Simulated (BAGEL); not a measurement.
# SiH3O2 (SMILES O[SiH]O): UHF/6-31G(d) (density fitting with qzvpp-jkfit, spherical functions)

Aim: the energy change on altering one bond length of SiH3O2 at UHF/6-31G* (density fitting with qzvpp-jkfit, spherical functions), from 2 runs. 

The calculation is run with BAGEL 1.2.2.

13 further runs of the same task are left out: 13 set aside as unsound or not needed.

## (1) Starting point

SiH3O2 has 6 atoms, charge 0, and is taken as a doublet. As SMILES, `O[SiH]O`. Geometry: relaxed at PBE0-D4/def2-TZVP. This is one conformer, not always the lowest.

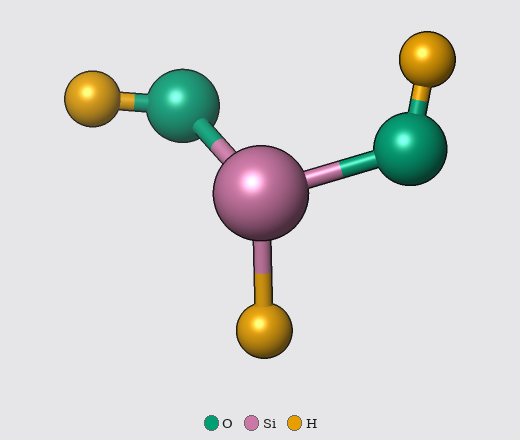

The structure, seen from a chosen angle (oxygen teal, silicon pink, hydrogen amber).

## (2) The energy at UHF/6-31G(d) (density fitting with qzvpp-jkfit, spherical functions)

The input, input.json:

```json
{ "bagel": [

{
  "title": "molecule",
  "basis": "6-31gs.json",
  "df_basis": "qzvpp-jkfit",
  "angstrom": true,
  "geometry": [
    { "atom": "O", "xyz": [   -1.186200,   -0.443400,   -0.202500 ] },
    { "atom": "Si", "xyz": [    0.358900,    0.083300,   -0.457100 ] },
    { "atom": "O", "xyz": [    1.071000,    0.255000,    1.010900 ] },
    { "atom": "H", "xyz": [   -1.625300,   -0.879000,   -0.934700 ] },
    { "atom": "H", "xyz": [    0.393800,    1.459300,   -1.043800 ] },
    { "atom": "H", "xyz": [    0.987700,   -0.475200,    1.627200 ] }
  ]
},
{ "title": "uhf", "nopen": 1 },
{ "title": "print", "file": "orbitals.molden", "orbitals": true }

]}
```

The basis set 6-31G* is read from a file made from the Basis Set Exchange's data (not shown).

Run with:

```sh
$ BAGEL_NUM_THREADS=1 BAGEL input.json > input.out
```

Standard output:

```text
* using 1 threads per process

  ===============================================================
  ===============================================================

  *** Geometry ***

  { "atom" : "O", "xyz" : [     -2.241593,     -0.837905,     -0.382670 ] },
  { "atom" : "Si", "xyz" : [      0.678223,      0.157414,     -0.863794 ] },
  { "atom" : "O", "xyz" : [      2.023897,      0.481880,      1.910324 ] },
  { "atom" : "H", "xyz" : [     -3.071372,     -1.661069,     -1.766327 ] },
  { "atom" : "H", "xyz" : [      0.744174,      2.757677,     -1.972496 ] },
  { "atom" : "H", "xyz" : [      1.866482,     -0.897998,      3.074962 ] },

  Number of auxiliary basis functions:      336

  Since a DF basis is specified, we compute 2- and 3-index integrals:
    o Being stored without compression. Storage requirement is 0.007 GB

  Number of basis functions:       52
  Number of electrons      :       33

    * METHOD: MOLECULE                             0.08

  *** Open-shell HF ***

  === Nuclear Repulsion ===
   111.6089976352

      * DIIS with orbital gradients will be used.

  === UHF iteration (6-31gs.json) ===
      0       -440.13139629          0.07141952           0.03
      1       -440.29983346          0.04743622           0.03
      2       -440.36757098          0.03068799           0.03
      3       -440.41379242          0.00137008           0.03
      4       -440.41432570          0.00037270           0.03
      5       -440.41438684          0.00015408           0.03
      6       -440.41440229          0.00005944           0.03
      7       -440.41440484          0.00002551           0.03
      8       -440.41440557          0.00000927           0.03
      9       -440.41440580          0.00000377           0.03
     10       -440.41440584          0.00000157           0.03
     11       -440.41440584          0.00000077           0.03
     12       -440.41440584          0.00000032           0.03
     13       -440.41440584          0.00000010           0.03
     14       -440.41440584          0.00000005           0.03
     15       -440.41440584          0.00000002           0.03
     16       -440.41440584          0.00000001           0.03
     17       -440.41440584          0.00000001           0.03
    * SCF iteration converged.

    * S^2 (UHF) is 0.7540

    * Permanent dipole moment:
           (    0.168539,     0.849458,     0.496658) a.u.

    * METHOD: UHF                                  0.53

    * METHOD: PRINT                                0.00

  ===============================================================
```

It took 0.76 s on 1 thread of Arm Neoverse V2, shared host.

## (3) The distorted shape at the same level

The input, hf.json:

```json
{ "bagel": [

{
  "title": "molecule",
  "basis": "6-31gs.json",
  "df_basis": "qzvpp-jkfit",
  "angstrom": true,
  "geometry": [
    { "atom": "O", "xyz": [      -1.293016,      -0.469155,      -0.422702 ] },
    { "atom": "Si", "xyz": [       0.252084,       0.057545,      -0.677302 ] },
    { "atom": "O", "xyz": [       1.071000,       0.255000,       1.010900 ] },
    { "atom": "H", "xyz": [      -1.732116,      -0.904755,      -1.154902 ] },
    { "atom": "H", "xyz": [       0.286984,       1.433545,      -1.264002 ] },
    { "atom": "H", "xyz": [       0.987700,      -0.475200,       1.627200 ] }
  ]
},

{
  "title": "uhf",
  "nopen": 1
},

{
  "title": "print",
  "file": "orbitals.molden",
  "orbitals": true
}

]}
```

The basis set 6-31G* is read from a file made from the Basis Set Exchange's data (not shown).

Run with:

```sh
$ BAGEL_NUM_THREADS=1 BAGEL hf.json > hf.out
```

Standard output:

```text
* using 1 threads per process

  ===============================================================
  ===============================================================

  *** Geometry ***

  { "atom" : "O", "xyz" : [     -2.443446,     -0.886574,     -0.798791 ] },
  { "atom" : "Si", "xyz" : [      0.476370,      0.108744,     -1.279915 ] },
  { "atom" : "O", "xyz" : [      2.023897,      0.481880,      1.910324 ] },
  { "atom" : "H", "xyz" : [     -3.273225,     -1.709739,     -2.182448 ] },
  { "atom" : "H", "xyz" : [      0.542321,      2.709007,     -2.388618 ] },
  { "atom" : "H", "xyz" : [      1.866482,     -0.897998,      3.074962 ] },

  Number of auxiliary basis functions:      336

  Since a DF basis is specified, we compute 2- and 3-index integrals:
    o Being stored without compression. Storage requirement is 0.007 GB

  Number of basis functions:       52
  Number of electrons      :       33

    * METHOD: MOLECULE                             0.08

  *** Open-shell HF ***

  === Nuclear Repulsion ===
   105.3659197903

      * DIIS with orbital gradients will be used.

  === UHF iteration (6-31gs.json) ===
      0       -440.06655028          0.07507881           0.03
      1       -440.23641405          0.05390649           0.03
      2       -440.31863729          0.03711035           0.03
      3       -440.38778426          0.00178420           0.03
      4       -440.38862461          0.00084476           0.03
      5       -440.38877018          0.00034426           0.03
      6       -440.38882039          0.00012357           0.03
      7       -440.38883216          0.00004245           0.03
      8       -440.38883441          0.00001516           0.03
      9       -440.38883487          0.00000645           0.03
     10       -440.38883496          0.00000241           0.03
     11       -440.38883497          0.00000130           0.03
     12       -440.38883497          0.00000059           0.03
     13       -440.38883497          0.00000022           0.03
     14       -440.38883497          0.00000012           0.03
     15       -440.38883497          0.00000006           0.03
     16       -440.38883497          0.00000004           0.03
     17       -440.38883497          0.00000002           0.03
     18       -440.38883497          0.00000001           0.03
    * SCF iteration converged.

    * S^2 (UHF) is 0.7550

    * Permanent dipole moment:
           (    0.385313,     0.857238,     0.947214) a.u.

    * METHOD: UHF                                  0.55

    * METHOD: PRINT                                0.00

  ===============================================================
```

It took 0.8 s on 1 thread of Arm Neoverse V2, shared host.

## (4) Summary of results

At UHF/6-31G* (density fitting with qzvpp-jkfit, spherical functions):

| quantity | value |
| --- | --- |
| first shape: total energy | -440.41441 Eh |
| first shape: dipole moment | 2.54 D |
| first shape: ⟨S²⟩ | 0.754 |
| distorted shape: total energy | -440.38883 Eh |
| distorted shape: dipole moment | 3.39 D |
| distorted shape: ⟨S²⟩ | 0.755 |
| energy change with the Si2–O3 bond stretched from 1.641 to 1.887 Å | 0.696 eV |

In words: With the Si2–O3 bond stretched from 1.641 to 1.887 Å the energy rises by 0.70 eV (67.1 kJ/mol). The first shape isn't relaxed at this level, so the change isn't measured from a minimum.
